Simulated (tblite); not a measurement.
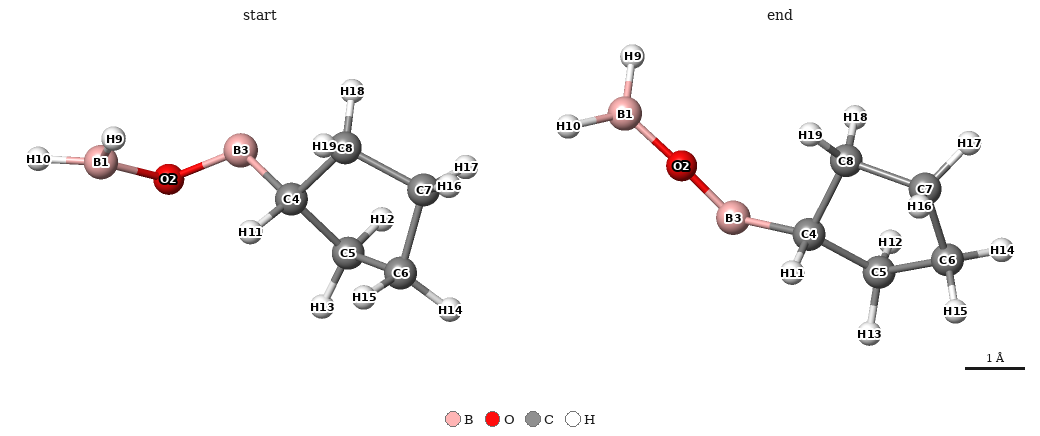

The structure of C$_{5}$H$_{11}$B$_{2}$O (multiplicity 2) before (left) and after (right) a relaxation, at one scale.

A ball-and-stick model, seen from a free direction.

Method: tblite 0.8.0, GFN2-xTB geometry optimisation, gas phase. 

Q: What changed between the two?

A: The energy falls by 1.712 eV in 190 geometry steps. The atom that moves furthest after the best rigid fit is H9 (2.21 Å). Largest moves by element: H 2.21 Å, B 1.26 Å, O 0.90 Å, C 0.61 Å. Among the contacts that change: O2–B3 1.444 → 1.258 Å, B1–O2 1.463 → 1.324 Å, C4–C8 1.506 → 1.539 Å, C7–H17 1.119 → 1.090 Å. Among the angles between lasting bonds that change: B1–O2–B3 112.7° → 175.5°, O2–B3–C4 122.9° → 131.8°, C5–C6–C7 97.8° → 105.9°. Among other motions, torsion angles change about B3–C4 by about 125°.

Timing: the GFN2-xTB geometry optimisation behind this (19 atoms in its input) took 0.99 s of wall time on one thread of Arm Neoverse V2, with a peak memory of 0.18 GiB. The host was shared with other jobs, which can slow a run.
